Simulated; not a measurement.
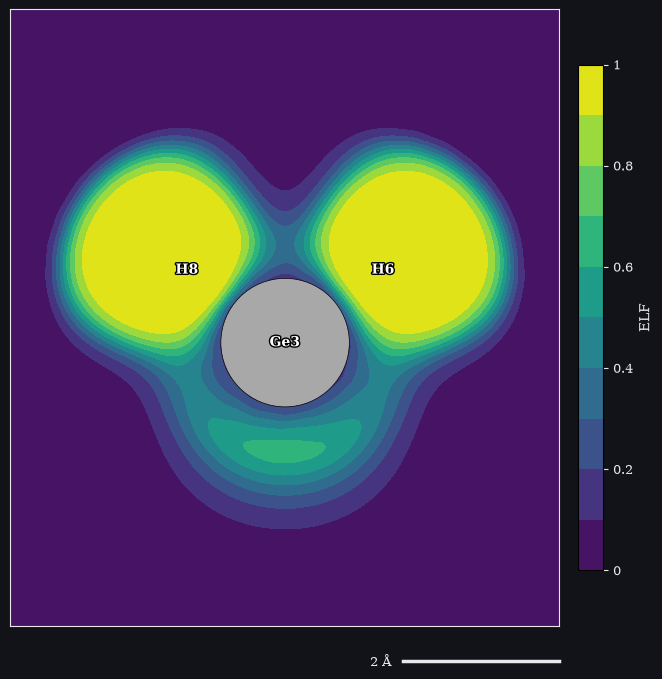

Figure 1: NH3···GeH3 (doublet). ELF on the plane of atoms H6, Ge3 and H8. Grey discs cover the atomic cores.

These are results of an electronic-structure code, UKS LDA/def2-SVP, not measurements.

```
atom    x (Å)    y (Å)    z (Å)
   H  -1.4630   0.8325  -0.5789
   N  -1.8324   0.1472   0.0909
  Ge   1.1907  -0.0196  -0.2026
   H  -1.5679  -0.7930  -0.2260
   H  -1.4150   0.3270   1.0106
   H   1.3042  -1.5647  -0.0303
   H   2.2620   0.4518  -1.2462
   H   1.5214   0.6188   1.1824
```

Q: Describe what can be read from this map.

A: The plane passes through Ge and H nuclei.
Ge–H (1.56 Å): the ELF climbs to about 1 towards the hydrogen.

Timing: the LDA/def2-SVP relaxation behind this took 12 s of wall time on 2 threads of Intel Xeon Platinum 8259CL (Skylake/Cascade Lake). Shared host; development build.
